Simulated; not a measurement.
# Where La sits on Nb(110)

La atoms on one face of a Nb(110) slab of four planes, one for every nine atoms of the outermost plane. The atoms were relaxed with PBE. Deeper planes are drawn paler.

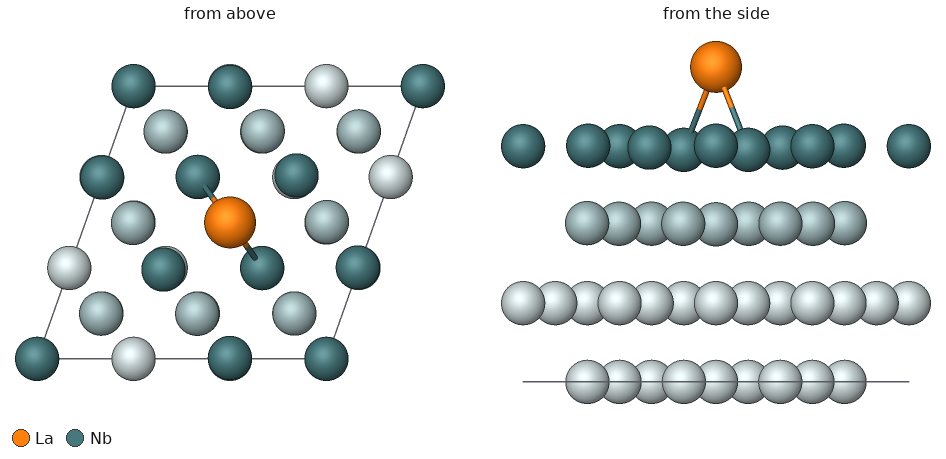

Each La sits on a bridge between two atoms, 2.38 Å above the outermost plane of Nb, with La–Nb distances of 2.96 Å. Whether another site would be lower in energy isn't told by this run.

Cost of the run (relaxation of atoms, PBE, LaNb36, 37 atoms, k-mesh 4×4×1, cutoff 420 eV): 40 min of wall time on 4 threads of Arm Neoverse V1, shared host.
